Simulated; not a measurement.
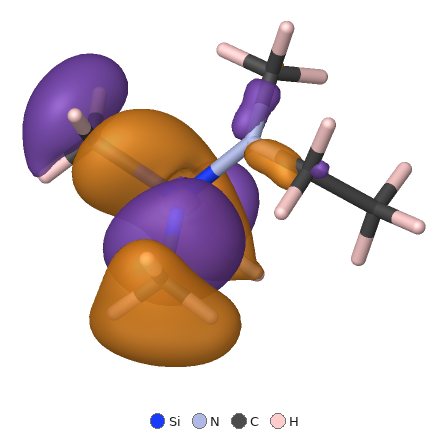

The picture shows: C$_{6}$H$_{17}$NSi (Si(NMeEt)Me3). The HOMO−1 at ±0.08 Å⁻³ᐟ² (orange and purple are the two phases), seen at a tilt.

Geometry: PBE-D4/def2-SVP.

All numbers below come from RKS PBE0-D4/def2-TZVP.

The calculation's input:

```
crystal:
  periodic: [false, false, false]
  atoms:
    - {symbol: Si, position_ang: [-0.162664, -0.296151, -0.931620]}
    - {symbol: N, position_ang: [-0.083543, -0.451413, 0.827234]}
    - {symbol: C, position_ang: [-1.313489, -0.528686, 1.592779]}
    - {symbol: C, position_ang: [1.083326, -0.042140, 1.596650]}
    - {symbol: C, position_ang: [1.154798, 1.452478, 1.944823]}
    - {symbol: H, position_ang: [-1.196528, -1.210451, 2.468566]}
    - {symbol: H, position_ang: [-1.671219, 0.453099, 1.993326]}
    - {symbol: H, position_ang: [-2.135678, -0.939479, 0.971783]}
    - {symbol: H, position_ang: [1.108745, -0.637331, 2.541221]}
    - {symbol: H, position_ang: [2.000756, -0.328705, 1.040335]}
    - {symbol: H, position_ang: [2.041076, 1.675053, 2.574931]}
    - {symbol: H, position_ang: [1.226256, 2.072772, 1.027105]}
    - {symbol: H, position_ang: [0.256831, 1.786186, 2.504397]}
    - {symbol: C, position_ang: [1.596977, -0.386050, -1.614339]}
    - {symbol: H, position_ang: [1.564700, -0.373686, -2.723445]}
    - {symbol: H, position_ang: [2.109336, -1.318850, -1.301699]}
    - {symbol: H, position_ang: [2.217786, 0.474783, -1.292436]}
    - {symbol: C, position_ang: [-0.963452, 1.337090, -1.476769]}
    - {symbol: H, position_ang: [-1.063614, 1.395463, -2.581155]}
    - {symbol: H, position_ang: [-0.363263, 2.208324, -1.142106]}
    - {symbol: H, position_ang: [-1.979677, 1.445445, -1.043344]}
    - {symbol: C, position_ang: [-1.194993, -1.722144, -1.627526]}
    - {symbol: H, position_ang: [-2.252654, -1.678556, -1.295489]}
    - {symbol: H, position_ang: [-0.779937, -2.702257, -1.316281]}
    - {symbol: H, position_ang: [-1.199886, -1.684784, -2.736943]}
basis:
  gaussian: {orbitals: def2-TZVP, initial_orbitals: start.molden}
hamiltonian: {xc: pbe0, dispersion: d4}
scf: {omitted_lower_state_checks: [starts]}
output: {orbitals: {seedname: orbitals}}
```

Launched as:

```sh
dft run in.yaml --threads 4 --pin off --events-out ev --progress --plain --max-ram 4787MiB
```

> Where does this orbital lie, and at what energy?

Its weight (Hirshfeld) is mainly on C14 (about 35 %), Si1 (about 20 %), C22 (about 15 %) and C18 (about 5 %). Its energy is −8.40 eV.

The PBE0-D4/def2-TZVP single point behind this (25 atoms in its input) took 19 s of wall time on 4 threads of Intel Xeon at 2.5 GHz. The host was shared, and the program was a development build.
